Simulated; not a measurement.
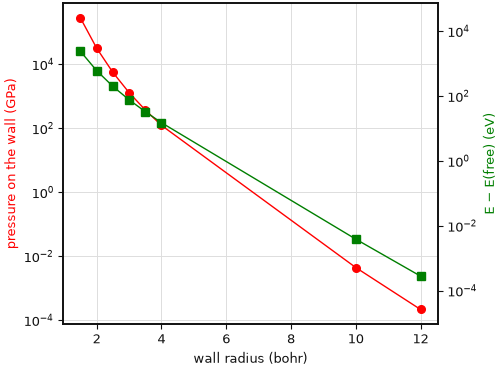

A free Hs atom; electrons: [Rn] 5f14 6d6 7s2 (high spin). It is put inside a hard spherical wall of varying radius. Computed with the in-house radial solver: scalar-relativistic Kohn-Sham, PBE, spin-polarised, spherical densities, point nucleus. The plot shows the pressure on the wall (left axis) and the energy above the free species (right axis).

> How do pressure and energy grow as the wall closes in?

The pressure grows from 0.00022 GPa at 12 bohr through 380 GPa at 3.5 bohr to 280000 GPa at 1.5 bohr, and the energy above the free species from 0.000283 eV through 33.4 eV to 2410 eV. The pressure is −dE/dV with V = 4πR³/3.

Run times: 10 timed runs behind this needed 0.47 to 0.59 s of wall time each (median 0.51 s), on one thread (processor not recorded).
